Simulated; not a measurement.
# Br on Ni(100): change of the work function, part 2 of 4

Aim: the work function of Ni(100) at several coverages of Br (hollow site), and the dipole that each adsorbate carries.

Plane-wave DFT, PBE, built-in PAW.

So far, work function, upper face (eV): step 2 (the clean slab) 4.88.

## 3. Adsorbate added, k-mesh 4×4×1, coverage 0.111 ML

System of this step: Br/Ni(100). The cell holds 37 atoms: 36 Ni and 1 Br. Its edges and angles: a = 7.467 Å, b = 7.467 Å, c = 25.030 Å, α = 90.0°, β = 90.0°, γ = 90.0°. Vacuum lies along c.

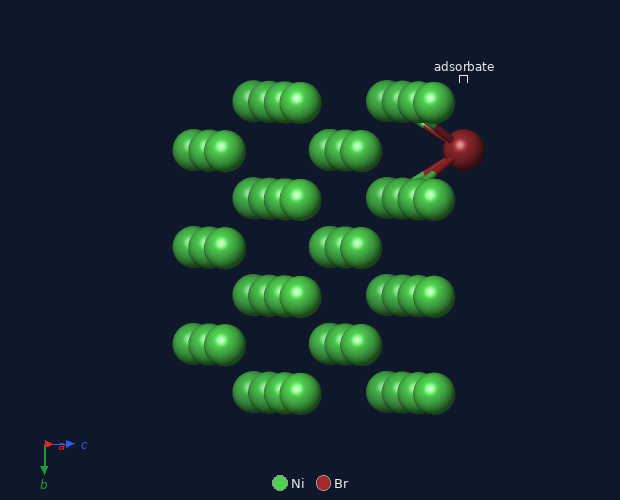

The cell of this step (nickel green, bromine red). Bonds to atoms that aren't drawn are left out. Some periodic images of atoms are drawn too.

The clean slab as it ended is repeated in the plane and the adsorbate is set on one face; the cell's size fixes the coverage, and the k-mesh shrinks with it to keep the sampling density about even. Adsorbate and upper layers relax, since the dipole depends on the height.

input.yaml

```yaml
crystal:
  lattice:
    - [7.4670476094, 0.0, 0.0]
    - [0.0, 7.4670476094, 0.0]
    - [0.0, 0.0, 25.0296601346]
  atoms:
    - { symbol: Ni, position: [0.1666666667, 0.1666666667, 0.3595734002], spin: 0.76 }
    - { symbol: Ni, position: [0.0, 0.0, 0.4298899762], spin: 0.69 }
    - { symbol: Ni, position: [0.1666666667, 0.1666666667, 0.5010914611], spin: 0.7 }
    - { symbol: Ni, position: [0.0, 0.0, 0.5687500961], spin: 0.76 }
    - { symbol: Ni, position: [0.1666666667, 0.5, 0.3595734002], spin: 0.76 }
    - { symbol: Ni, position: [0.0, 0.3333333333, 0.4298899762], spin: 0.69 }
    - { symbol: Ni, position: [0.1666666667, 0.5, 0.5010914611], spin: 0.7 }
    - { symbol: Ni, position: [0.0, 0.3333333333, 0.5687500961], spin: 0.76 }
    - { symbol: Ni, position: [0.1666666667, 0.8333333333, 0.3595734002], spin: 0.76 }
    - { symbol: Ni, position: [0.0, 0.6666666667, 0.4298899762], spin: 0.69 }
    - { symbol: Ni, position: [0.1666666667, 0.8333333333, 0.5010914611], spin: 0.7 }
    - { symbol: Ni, position: [0.0, 0.6666666667, 0.5687500961], spin: 0.76 }
    - { symbol: Ni, position: [0.5, 0.1666666667, 0.3595734002], spin: 0.76 }
    - { symbol: Ni, position: [0.3333333333, 0.0, 0.4298899762], spin: 0.69 }
    - { symbol: Ni, position: [0.5, 0.1666666667, 0.5010914611], spin: 0.7 }
    - { symbol: Ni, position: [0.3333333333, 0.0, 0.5687500961], spin: 0.76 }
    - { symbol: Ni, position: [0.5, 0.5, 0.3595734002], spin: 0.76 }
    - { symbol: Ni, position: [0.3333333333, 0.3333333333, 0.4298899762], spin: 0.69 }
    - { symbol: Ni, position: [0.5, 0.5, 0.5010914611], spin: 0.7 }
    - { symbol: Ni, position: [0.3333333333, 0.3333333333, 0.5687500961], spin: 0.76 }
    - { symbol: Ni, position: [0.5, 0.8333333333, 0.3595734002], spin: 0.76 }
    - { symbol: Ni, position: [0.3333333333, 0.6666666667, 0.4298899762], spin: 0.69 }
    - { symbol: Ni, position: [0.5, 0.8333333333, 0.5010914611], spin: 0.7 }
    - { symbol: Ni, position: [0.3333333333, 0.6666666667, 0.5687500961], spin: 0.76 }
    - { symbol: Ni, position: [0.8333333333, 0.1666666667, 0.3595734002], spin: 0.76 }
    - { symbol: Ni, position: [0.6666666667, 0.0, 0.4298899762], spin: 0.69 }
    - { symbol: Ni, position: [0.8333333333, 0.1666666667, 0.5010914611], spin: 0.7 }
    - { symbol: Ni, position: [0.6666666667, 0.0, 0.5687500961], spin: 0.76 }
    - { symbol: Ni, position: [0.8333333333, 0.5, 0.3595734002], spin: 0.76 }
    - { symbol: Ni, position: [0.6666666667, 0.3333333333, 0.4298899762], spin: 0.69 }
    - { symbol: Ni, position: [0.8333333333, 0.5, 0.5010914611], spin: 0.7 }
    - { symbol: Ni, position: [0.6666666667, 0.3333333333, 0.5687500961], spin: 0.76 }
    - { symbol: Ni, position: [0.8333333333, 0.8333333333, 0.3595734002], spin: 0.76 }
    - { symbol: Ni, position: [0.6666666667, 0.6666666667, 0.4298899762], spin: 0.69 }
    - { symbol: Ni, position: [0.8333333333, 0.8333333333, 0.5010914611], spin: 0.7 }
    - { symbol: Ni, position: [0.6666666667, 0.6666666667, 0.5687500961], spin: 0.76 }
    - { symbol: Br, position: [0.1666666667, 0.1666666667, 0.6404265998] }
magnetization:
  spin_polarized: true
kpoints:
  mp_grid: { grid: [4, 4, 1] }
hamiltonian:
  xc: pbe
scf:
  occupations: { method: fermi_dirac, width: 0.1 }
  convergence: { dr2_threshold: 1.0e-08 }
efield:
  axis: 3
  dipole_correction: true
  ramp_position: 0.97
  ramp_width: 0.06
relax:
  f_tol: 0.02
  max_steps: 60
  constraints:
    - { sites: [0, 1, 4, 5, 8, 9, 12, 13, 16, 17, 20, 21, 24, 25, 28, 29, 32, 33] }
output:
  write_potential: true
  write_density: true
  volumetric_format: npy
```

Run with:

```console
dft run input.yaml --threads 4 --pin off --max-ram 16384MiB --backend cpu --events-out ev --progress --plain --runs-dir out
```

Numbers of over 12 decimals in the logs are rounded to 6 here.

The program printed:

```text
[...]
Crystal: 37 atoms, lattice volume = 1395.574 Å³
Basis set: ecut = 420 eV, 27315 PW (Γ), exchange–correlation on 100×100×360 points (8 copies of the dense FFT grid, shifted against one another)
Bands: 409, of which v1, the nominal top of the filled ones, is band 328 counted from 1 (327 counted from 0)
Symmetry: 8 space group operations
k-points: 6 of 16
[...]
Starting moments: Σ|m| = 26.19 μB on 36 of 37 sites
[...]
SCF iter   1: F=—  HF=-212964.088169 eV  |F-HF|=—  |Δ(HF+E_count)|=         —  Δρ=2.18e-2 (↑1.38e-2 ↓2.18e-2)  dr2=4.13e1  dr2_m=2.00e0  M=27.451 μB ∫|m|=28.695 μB  β_m=1.00  ethr=3.10e-3  p=-0.000 e·Å  D=-1.91e-6 V/Å  ΔV_dip=0.00 eV  dr2_dipole=5.49e-1  V_vac-E_F(+/−)=7.05/7.05 eV  ⟨swp⟩=9.1  Hψ=23997  notcnv=0  defer=443
[...]
SCF iter  19: F=-213000.468877 eV  HF=-213000.468877 eV  |F-HF|=4.31e-9  |Δ(HF+E_count)|=   8.50e-9  Δρ=2.72e-7 (↑7.80e-8 ↓2.72e-7)  dr2=1.24e-9  dr2_m=1.42e-10  M=24.509 μB ∫|m|=27.842 μB  ethr=1.00e-12  p=0.066 e·Å  D=8.58e-3 V/Å  ΔV_dip=-0.21 eV  dr2_dipole=5.10e-12  V_vac-E_F(+/−)=4.68/4.89 eV  ⟨swp⟩=6.4  Hψ=27728  notcnv=0
SCF 1 converged in 19 iterations: F = -213000.468877 eV  dr2 = 1.24e-9
[...]
relax step   1: F+E_penalty+E_count = -213000.46887677 eV  Δ(F+E_penalty+E_count) = +0.000e0 eV  max|allowed force component| = 5.021e-1 eV/Å  Δτ_max = 0.0000 Å  (19 SCF iters, accepted)
[...]
SCF iter  12: F=-213000.501340 eV  HF=-213000.501340 eV  |F-HF|=7.80e-9  |Δ(HF+E_count)|=   3.61e-9  Δρ=4.69e-7 (↑2.13e-7 ↓4.69e-7)  dr2=4.25e-9  dr2_m=4.04e-10  M=24.490 μB ∫|m|=27.825 μB  ethr=1.00e-12  p=0.068 e·Å  D=8.83e-3 V/Å  ΔV_dip=-0.22 eV  dr2_dipole=4.63e-11  V_vac-E_F(+/−)=4.67/4.89 eV  ⟨swp⟩=6.1  Hψ=32353  notcnv=0
SCF 2 converged in 12 iterations: F = -213000.501340 eV  dr2 = 4.25e-9
[...]
relax step   2: F+E_penalty+E_count = -213000.50133987 eV  Δ(F+E_penalty+E_count) = -3.246e-2 eV  max|allowed force component| = 3.373e-1 eV/Å  Δτ_max = 0.0172 Å  (12 SCF iters, accepted)
SCF iter   1: F=—  HF=-213000.546087 eV  |F-HF|=—  |Δ(HF+E_count)|=         —  Δρ=1.46e-3 (↑9.04e-4 ↓1.46e-3)  dr2=5.17e-2  dr2_m=5.22e-3  M=24.442 μB ∫|m|=27.779 μB  β_m=1.00  ethr=9.22e-5  p=0.068 e·Å  D=8.83e-3 V/Å  ΔV_dip=-0.22 eV  dr2_dipole=7.12e-6  V_vac-E_F(+/−)=4.67/4.89 eV  ⟨swp⟩=5.2  Hψ=12922  notcnv=0  defer=549
[...]
SCF iter  14: F=-213000.535163 eV  HF=-213000.535163 eV  |F-HF|=5.30e-9  |Δ(HF+E_count)|=   3.32e-9  Δρ=2.48e-7 (↑1.43e-7 ↓2.48e-7)  dr2=1.29e-9  dr2_m=1.31e-10  M=24.436 μB ∫|m|=27.772 μB  ethr=1.00e-12  p=0.072 e·Å  D=9.30e-3 V/Å  ΔV_dip=-0.23 eV  dr2_dipole=1.97e-12  V_vac-E_F(+/−)=4.66/4.89 eV  ⟨swp⟩=6.2  Hψ=31749  notcnv=0
SCF 3 converged in 14 iterations: F = -213000.535163 eV  dr2 = 1.29e-9
[...]
relax step   3: F+E_penalty+E_count = -213000.53516312 eV  Δ(F+E_penalty+E_count) = -3.382e-2 eV  max|allowed force component| = 3.349e-2 eV/Å  Δτ_max = 0.0401 Å  (14 SCF iters, accepted)
[...]
relax step   4: F+E_penalty+E_count = -213000.53542926 eV  Δ(F+E_penalty+E_count) = -2.661e-4 eV  max|allowed force component| = 2.473e-2 eV/Å  Δτ_max = 0.0079 Å  (12 SCF iters, accepted)
SCF iter   1: F=—  HF=-213000.537154 eV  |F-HF|=—  |Δ(HF+E_count)|=         —  Δρ=6.19e-5 (↑6.19e-5 ↓5.93e-5)  dr2=2.84e-4  dr2_m=1.67e-5  M=24.444 μB ∫|m|=27.782 μB  β_m=1.00  ethr=4.68e-7  p=0.070 e·Å  D=9.11e-3 V/Å  ΔV_dip=-0.23 eV  dr2_dipole=7.12e-5  V_vac-E_F(+/−)=4.66/4.89 eV  ⟨swp⟩=3.7  Hψ=10135  notcnv=0  defer=521
[...]
SCF iter  11: F=-213000.535524 eV  HF=-213000.535524 eV  |F-HF|=4.42e-9  |Δ(HF+E_count)|=   8.38e-9  Δρ=3.09e-7 (↑9.80e-8 ↓3.09e-7)  dr2=5.31e-9  dr2_m=2.05e-10  M=24.441 μB ∫|m|=27.778 μB  ethr=1.00e-12  p=0.071 e·Å  D=9.23e-3 V/Å  ΔV_dip=-0.23 eV  dr2_dipole=1.12e-9  V_vac-E_F(+/−)=4.66/4.89 eV  ⟨swp⟩=6.8  Hψ=29464  notcnv=0
SCF 5 converged in 11 iterations: F = -213000.535524 eV  dr2 = 5.31e-9
relax step   5: F+E_penalty+E_count = -213000.53552384 eV  Δ(F+E_penalty+E_count) = -9.458e-5 eV  max|allowed force component| = 5.742e-4 eV/Å  Δτ_max = 0.0048 Å  (11 SCF iters, accepted)
NSCF: frozen V_eff on 6 k-points
the search or the solves at the SCF's close seem to have found levels that the self-consistency loop had missed (the run counts 5). By its estimate they hold under 1e-12 electrons; where the run keeps them, the occupations were computed again with them
[...]
SCF converged after 11 iterations
Magnetization: 24.4406 μB (339.7203 up, 315.2797 down)
Absolute magnetization: 27.8033 μB (∫|ρ↑−ρ↓|, with the PAW one-centre terms)
[...]
Per-site moments (μB) at R_I (Å): [(0.765894, 1.026719), (0.690694, 1.026719), (0.719813, 1.023888), (0.661228, 1.003475), (0.758964, 1.026719), (0.690694, 1.026719), (0.716683, 1.007138), (0.661228, 1.003475), (0.758964, 1.026719), (0.707433, 1.026719), (0.716683, 1.007138), (0.758235, 1.004125), (0.758964, 1.026719), (0.690694, 1.026719), (0.716683, 1.007138), (0.661228, 1.003475), (0.768266, 1.026719), (0.690694,  [...]
Free energy (F): -213000.535524 eV
[...]
Internal energy: -212998.385406 eV  (E = F + TS)
E sigma→0 (E₀):  -212999.460465 eV
Entropy (-TS):   -2.150118 eV (-58.111 meV/atom)
Fermi energy:    1.920520 eV
Dipole field:    D = 0.009212 V/Å  (p = 0.071044 e·Å, saw-weighted, corrected)
Work function:   Φ+ = 4.6615 eV   Φ− = 4.8920 eV
[...]
--- Forces (eV/Å), atoms counted from 1 ---
  atom   1  Ni     0.00000000     0.00000000     0.32213725
  atom   2  Ni    -0.00270212    -0.00270212    -0.34526394
  atom   3  Ni    -0.00000000     0.00000000    -0.00038767
  atom   4  Ni    -0.00028047    -0.00028047    -0.00057417
  atom   5  Ni     0.00000000     0.00264007     0.32600291
  atom   6  Ni    -0.00270212     0.00270212    -0.34526394
  atom   7  Ni     0.00000000    -0.00012338    -0.00023123
  atom   8  Ni    -0.00028047     0.00028047    -0.00057417
  atom   9  Ni     0.00000000    -0.00264007     0.32600291
  atom  10  Ni    -0.03321163     0.00000000    -0.31208108
  atom  11  Ni     0.00000000     0.00012338    -0.00023123
  atom  12  Ni     0.00013299     0.00000000    -0.00017067
  atom  13  Ni     0.00264007     0.00000000     0.32600291
  atom  14  Ni     0.00270212    -0.00270212    -0.34526394
  atom  15  Ni    -0.00012338     0.00000000    -0.00023123
  atom  16  Ni     0.00028047    -0.00028047    -0.00057417
  atom  17  Ni     0.00309640     0.00309640     0.32902415
  atom  18  Ni     0.00270212     0.00270212    -0.34526394
  atom  19  Ni     0.00003307     0.00003307     0.00033260
  atom  20  Ni     0.00028047     0.00028047    -0.00057417
  atom  21  Ni     0.00309640    -0.00309640     0.32902415
  atom  22  Ni     0.03321163     0.00000000    -0.31208108
  atom  23  Ni     0.00003307    -0.00003307     0.00033260
  atom  24  Ni    -0.00013299     0.00000000    -0.00017067
  atom  25  Ni    -0.00264007     0.00000000     0.32600291
  atom  26  Ni    -0.00000000    -0.03321163    -0.31208108
  atom  27  Ni     0.00012338     0.00000000    -0.00023123
  atom  28  Ni     0.00000000     0.00013299    -0.00017067
  atom  29  Ni    -0.00309640     0.00309640     0.32902415
  atom  30  Ni    -0.00000000     0.03321163    -0.31208108
  atom  31  Ni    -0.00003307     0.00003307     0.00033260
  atom  32  Ni     0.00000000    -0.00013299    -0.00017067
  atom  33  Ni    -0.00309640    -0.00309640     0.32902415
  atom  34  Ni    -0.00000000     0.00000000    -0.30981207
  atom  35  Ni    -0.00003307    -0.00003307     0.00033260
  atom  36  Ni    -0.00000000     0.00000000    -0.00004043
  atom  37  Br     0.00000000     0.00000000     0.00001858
  max |Σ_I F_I| component: 6.99e-5 eV/Å
--- Band table (eV; the first three rows and the last of 12) ---
  k-point 0 ↑: bands = [... 324 lower, 1.2353, 1.2353, 1.2504, 1.2728, 1.2910, 1.3127, 1.3355, 1.3382, ... 77 higher]
  k-point 1 ↑: bands = [... 324 lower, 1.2580, 1.2753, 1.2862, 1.3073, 1.3088, 1.3152, 1.3189, 1.3294, ... 77 higher]
  k-point 2 ↑: bands = [... 324 lower, 1.2829, 1.2913, 1.2972, 1.2975, 1.3090, 1.3158, 1.3693, 1.3772, ... 77 higher]
  k-point 5 ↓: bands = [... 324 lower, 2.1180, 2.1249, 2.1249, 2.2192, 2.2324, 2.2367, 2.2367, 2.2895, ... 77 higher]
--- Relaxed structure (5 steps of the walk, 5 accepted, 0 SCFs on fresh bases) ---
  F+E_penalty+E_count = -213000.53552384 eV   max|allowed force component| = 5.742e-4 eV/Å
  atoms:
    - { symbol: Ni, position: [0.166667, 0.166667, 0.359573] }
    - { symbol: Ni, position: [1.6666659794015235e-11, 1.6666659794015235e-11, 0.429890] }
    - { symbol: Ni, position: [0.166667, 0.166667, 0.500550] }
    - { symbol: Ni, position: [-0.00414418, -0.00414418, 0.570542] }
    - { symbol: Ni, position: [0.166667, 0.500000, 0.359573] }
    - { symbol: Ni, position: [1.6666659794015235e-11, 0.333333, 0.429890] }
    - { symbol: Ni, position: [0.166667, 0.499080, 0.500740] }
    - { symbol: Ni, position: [-0.00414418, 0.337478, 0.570542] }
    - { symbol: Ni, position: [0.166667, 0.833333, 0.359573] }
    - { symbol: Ni, position: [1.6666659794015235e-11, 0.666667, 0.429890] }
    - { symbol: Ni, position: [0.166667, 0.834253, 0.500740] }
    - { symbol: Ni, position: [0.000597556, 0.666667, 0.568276] }
    - { symbol: Ni, position: [0.500000, 0.166667, 0.359573] }
    - { symbol: Ni, position: [0.333333, 1.6666659794015235e-11, 0.429890] }
    - { symbol: Ni, position: [0.499080, 0.166667, 0.500740] }
    - { symbol: Ni, position: [0.337478, -0.00414418, 0.570542] }
    - { symbol: Ni, position: [0.500000, 0.500000, 0.359573] }
    - { symbol: Ni, position: [0.333333, 0.333333, 0.429890] }
    - { symbol: Ni, position: [0.498950, 0.498950, 0.501223] }
    - { symbol: Ni, position: [0.337478, 0.337478, 0.570542] }
    - { symbol: Ni, position: [0.500000, 0.833333, 0.359573] }
    - { symbol: Ni, position: [0.333333, 0.666667, 0.429890] }
    - { symbol: Ni, position: [0.498950, 0.834383, 0.501223] }
    - { symbol: Ni, position: [0.332736, 0.666667, 0.568276] }
    - { symbol: Ni, position: [0.833333, 0.166667, 0.359573] }
    - { symbol: Ni, position: [0.666667, 1.6666659794015235e-11, 0.429890] }
    - { symbol: Ni, position: [0.834253, 0.166667, 0.500740] }
    - { symbol: Ni, position: [0.666667, 0.000597556, 0.568276] }
    - { symbol: Ni, position: [0.833333, 0.500000, 0.359573] }
    - { symbol: Ni, position: [0.666667, 0.333333, 0.429890] }
    - { symbol: Ni, position: [0.834383, 0.498950, 0.501223] }
    - { symbol: Ni, position: [0.666667, 0.332736, 0.568276] }
    - { symbol: Ni, position: [0.833333, 0.833333, 0.359573] }
    - { symbol: Ni, position: [0.666667, 0.666667, 0.429890] }
    - { symbol: Ni, position: [0.834383, 0.834383, 0.501223] }
    - { symbol: Ni, position: [0.666667, 0.666667, 0.568599] }
    - { symbol: Br, position: [0.166667, 0.166667, 0.638848] }
```

Elapsed: 47 min, on 4 threads of Arm Neoverse V1, shared host; peak memory 11 GiB; 3 h of CPU time.

Relaxation path:

```
step  energy less that of the first step (eV)  largest force component (eV/Å)
   1                                   0.0000                          0.5021
   2                                  -0.0325                          0.3373
   3                                  -0.0663                          0.0335
   4                                  -0.0666                          0.0247
   5                                  -0.0666                          0.0006
```

Forces are held to the 8 operations that the run works with; a distortion that breaks them can't arise in this run.

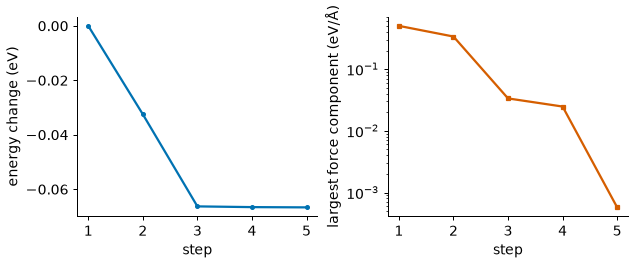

Energy and largest force along the relaxation.

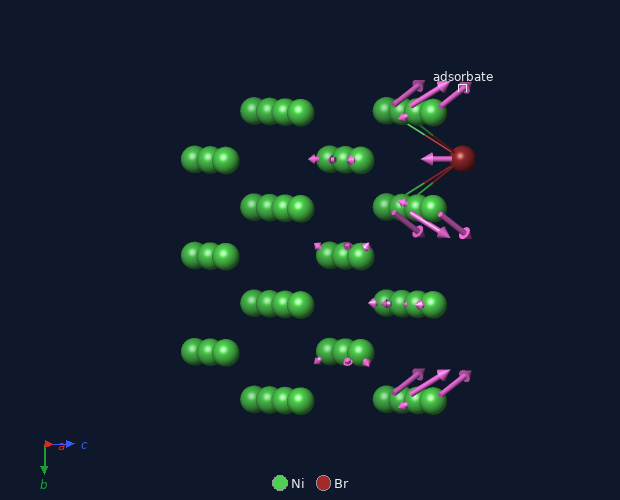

Displacements in the relaxation, exaggerated; the longest in the cell stands for 0.06 Å. Bonds to atoms that aren't drawn are left out. Some periodic images of atoms are drawn too.

The atoms that moved most (Å):

```
atom      dx      dy      dz  length
 Ni4  -0.031  -0.031   0.045   0.063
 Ni8  -0.031   0.031   0.045   0.063
Ni16   0.031  -0.031   0.045   0.063
Ni20   0.031   0.031   0.045   0.063
Br37   0.000   0.000  -0.040   0.040
 Ni3   0.000   0.000  -0.014   0.014
Ni32   0.000  -0.004  -0.012   0.013
Ni24  -0.004   0.000  -0.012   0.013
```

Final coordinates:

```cif
data_structure
_symmetry_space_group_name_H-M 'P 1'
_symmetry_Int_Tables_number 1
_cell_length_a 7.4670
_cell_length_b 7.4670
_cell_length_c 25.0297
_cell_angle_alpha 90.000
_cell_angle_beta 90.000
_cell_angle_gamma 90.000
_cell_volume 1395.57
loop_
_atom_site_label
_atom_site_type_symbol
_atom_site_fract_x
_atom_site_fract_y
_atom_site_fract_z
_atom_site_occupancy
Ni1 Ni 0.16667 0.16667 0.35957 1
Ni2 Ni 0.00000 0.00000 0.42989 1
Ni3 Ni 0.16667 0.16667 0.50055 1
Ni4 Ni 0.99586 0.99586 0.57054 1
Ni5 Ni 0.16667 0.50000 0.35957 1
Ni6 Ni 0.00000 0.33333 0.42989 1
Ni7 Ni 0.16667 0.49908 0.50074 1
Ni8 Ni 0.99586 0.33748 0.57054 1
Ni9 Ni 0.16667 0.83333 0.35957 1
Ni10 Ni 0.00000 0.66667 0.42989 1
Ni11 Ni 0.16667 0.83425 0.50074 1
Ni12 Ni 0.00060 0.66667 0.56828 1
Ni13 Ni 0.50000 0.16667 0.35957 1
Ni14 Ni 0.33333 0.00000 0.42989 1
Ni15 Ni 0.49908 0.16667 0.50074 1
Ni16 Ni 0.33748 0.99586 0.57054 1
Ni17 Ni 0.50000 0.50000 0.35957 1
Ni18 Ni 0.33333 0.33333 0.42989 1
Ni19 Ni 0.49895 0.49895 0.50122 1
Ni20 Ni 0.33748 0.33748 0.57054 1
Ni21 Ni 0.50000 0.83333 0.35957 1
Ni22 Ni 0.33333 0.66667 0.42989 1
Ni23 Ni 0.49895 0.83438 0.50122 1
Ni24 Ni 0.33274 0.66667 0.56828 1
Ni25 Ni 0.83333 0.16667 0.35957 1
Ni26 Ni 0.66667 0.00000 0.42989 1
Ni27 Ni 0.83425 0.16667 0.50074 1
Ni28 Ni 0.66667 0.00060 0.56828 1
Ni29 Ni 0.83333 0.50000 0.35957 1
Ni30 Ni 0.66667 0.33333 0.42989 1
Ni31 Ni 0.83438 0.49895 0.50122 1
Ni32 Ni 0.66667 0.33274 0.56828 1
Ni33 Ni 0.83333 0.83333 0.35957 1
Ni34 Ni 0.66667 0.66667 0.42989 1
Ni35 Ni 0.83438 0.83438 0.50122 1
Ni36 Ni 0.66667 0.66667 0.56860 1
Br37 Br 0.16667 0.16667 0.63885 1
```

This step gave:

```
energy at zero smearing        : -212999.4605 eV
total moment                   : 24.44 μB
work function, upper face      : 4.661 eV
work function, lower face      : 4.892 eV
dipole along the normal        : 0.07104 e·Å
step between the vacuum levels : -0.2306 eV
```

Running mean over 1.76 Å of the planar mean; the ramp of the sawtooth is left out. The electron's electrostatic potential energy less the Fermi level by z:

```
z (Å)  electron's electrostatic potential energy less the Fermi level (eV)
    4                                                                 4.89
    5                                                                 4.89
    6                                                                 4.85
    7                                                                 4.39
    8                                                                -1.71
    9                                                                -9.86
   10                                                                -10.3
   11                                                                -10.3
   12                                                                -10.2
   13                                                                -10.7
   14                                                                -10.4
   15                                                                -5.73
   16                                                                 1.77
   17                                                                 3.71
   18                                                                 4.61
   19                                                                 4.66
   20                                                                 4.66
   21                                                                 4.66
```

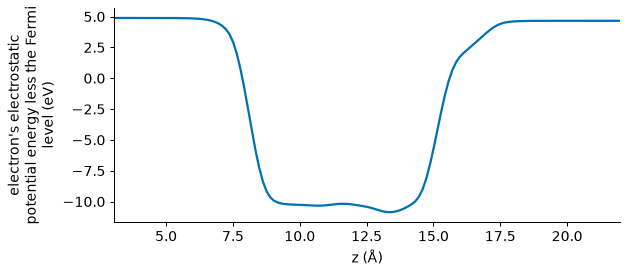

Electron's electrostatic potential energy less the Fermi level against z.

Site moment by element, in μB:

```
element  atoms   mean  spread (r.m.s.)  least  largest
     Ni     36  0.717            0.040  0.638    0.768
     Br      1  0.055            0.000  0.055    0.055
```

The atoms farthest from the mean of their element:

```
atom          x, y, z (Å)  site moment (μB)
Ni34    4.98, 4.98, 10.76             0.638
Ni20    2.52, 2.52, 14.28             0.661
 Ni8   -0.03, 2.52, 14.28             0.661
 Ni4  -0.03, -0.03, 14.28             0.661
Ni16   2.52, -0.03, 14.28             0.661
Ni29     6.22, 3.73, 9.00             0.768
Ni33     6.22, 6.22, 9.00             0.768
Ni17     3.73, 3.73, 9.00             0.768
```

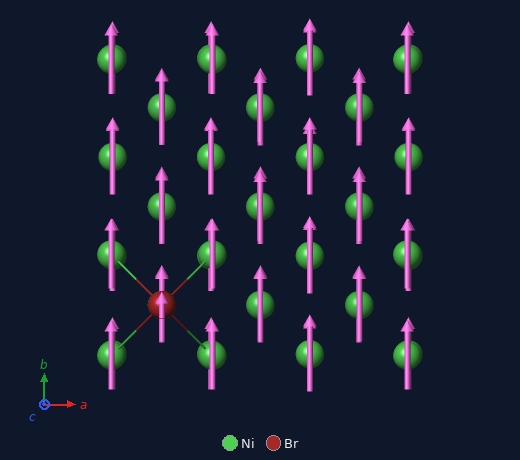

Site moment as arrows, the longest 0.768 μB. Up and down stand for the sign. Arrows give size and sign along the axis of quantisation, drawn up and down the page. Each arrow also spans its atom, so small moments look longer than they are. Bonds to atoms that aren't drawn are left out. Some periodic images of atoms are drawn too.

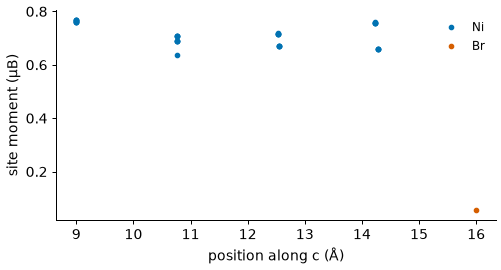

Site moment along the cell.

The relaxation took 5 steps and lowered the energy by 0.067 eV; the largest force on the free atoms ends at 5.7e-4 eV/Å.

The covered face has 4.66 eV, -0.22 eV against the clean one; the bare back face has moved by +0.01 eV, a measure of how thin the slab is.

[end of part 2 of 4]

[Logs are printed without paths, hosts, clocks, repeated set-up lines and the standing remarks that a program may print on its own settings, such as how far it seeks lower states.]

[Hosts, paths, dates, database ids (printed as entryN), source tags and the programs' standing remarks are cut or masked in the printed files.]

[Maps of the electrostatic potential energy from the program leave out the sawtooth potential of an applied field or a dipole correction, so their vacuum need not be flat; planar profiles and work functions include it.]
